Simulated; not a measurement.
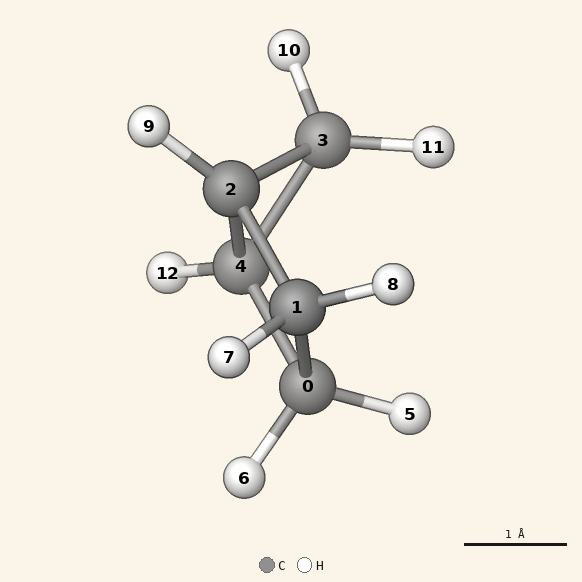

The structure as it stands in the input. Atoms are numbered from 0, in the order of the input.

Input:

```yaml
crystal:
  periodic: [false, false, false]
  atoms:
    - {symbol: C, position_ang: [-0.795727, 0.701419, -0.647529]}
    - {symbol: C, position_ang: [-0.913301, -0.799562, -0.266536]}
    - {symbol: C, position_ang: [0.189023, -0.607704, 0.766058]}
    - {symbol: C, position_ang: [1.419806, -0.085024, 0.103192]}
    - {symbol: C, position_ang: [0.304243, 0.863194, 0.392699]}
    - {symbol: H, position_ang: [-0.512961, 0.933588, -1.678220]}
    - {symbol: H, position_ang: [-1.702736, 1.254745, -0.402253]}
    - {symbol: H, position_ang: [-1.881776, -1.030905, 0.177911]}
    - {symbol: H, position_ang: [-0.706035, -1.531254, -1.052572]}
    - {symbol: H, position_ang: [0.224016, -1.064703, 1.746925]}
    - {symbol: H, position_ang: [2.288718, 0.009544, 0.743905]}
    - {symbol: H, position_ang: [1.644585, -0.363282, -0.923674]}
    - {symbol: H, position_ang: [0.442147, 1.719952, 1.040096]}
basis:
  gaussian: {orbitals: "6-31G*"}
hamiltonian: {xc: {name: r2SCAN}, dispersion: d4}
md: {timestep: 0.5 fs, n_steps: 20, ensemble: nvt_nose_hoover, temperature: 1500, initial_velocities: maxwell_boltzmann, seed: 868}
```

Command:

```sh
dft run in.yaml --threads 4 --pin off --events-out ev --progress --plain --max-ram 10444MiB
```

What the program printed (its end):

```
mean field -5308.96537192 eV, -195.1008788721 hartree, gradient 1.4e-5 eV, S^2 0.000000; 1 other end points of the search recorded, 0 dependent functions left out
the calculation of the forces begins
reference -5308.96537893 eV, -195.1008791297 hartree; 19, 19 occupied and 72, 72 virtual orbitals, 1179 factors
md step    20: t =    10.00 fs  T =   570.2 K  F+E_penalty+E_count = -5309.02658427 eV  E_kin = 0.810734 eV  conserved = -5308.21854441 eV  (49 SCF iters, 3 dispersion substeps)
Total energy: -5309.02659128 eV, -195.1031286422 hartree
Atom 0 at    -0.834160     0.686068    -0.610582 Å, force     0.349406     0.648400    -2.230666 eV/Å
Atom 1 at    -0.905058    -0.761782    -0.228421 Å, force    -2.383232     0.080877     0.170361 eV/Å
Atom 2 at     0.168105    -0.723638     0.752902 Å, force     2.361689     2.000872    -1.151476 eV/Å
Atom 3 at     1.440809    -0.053233     0.157085 Å, force    -3.468428    -0.513948    -1.201281 eV/Å
Atom 4 at     0.342161     0.936126     0.302743 Å, force    -0.219400    -1.042271     1.340726 eV/Å
Atom 5 at    -0.604486     0.662706    -1.728529 Å, force    -0.019499     0.935279     0.895301 eV/Å
Atom 6 at    -1.713114     1.358817    -0.460010 Å, force     0.531103    -0.660745     0.191874 eV/Å
Atom 7 at    -1.838336    -0.984854     0.278342 Å, force    -0.543460    -0.353408    -0.136783 eV/Å
Atom 8 at    -0.784356    -1.328447    -1.115750 Å, force     0.095100    -1.630062    -0.819196 eV/Å
Atom 9 at     0.233330    -1.476915     1.526439 Å, force     0.261706     0.442915     0.834934 eV/Å
Atom 10 at     2.129690    -0.120236     0.895935 Å, force     2.551143     0.552265     2.369055 eV/Å
Atom 11 at     1.855038    -0.225985    -0.810720 Å, force     0.176500    -0.634384    -1.110770 eV/Å
Atom 12 at     0.425094     1.908922     0.758472 Å, force     0.307373     0.174211     0.847921 eV/Å
Dipole moment:     0.003106    -0.003165     0.026447 e Å
```

Self-consistency was reached.

Time and hardware: the run behind this (13 atoms in its input) needed 39 s on 4 threads of Arm Neoverse V1. The host was shared with other jobs. The program was a development build.
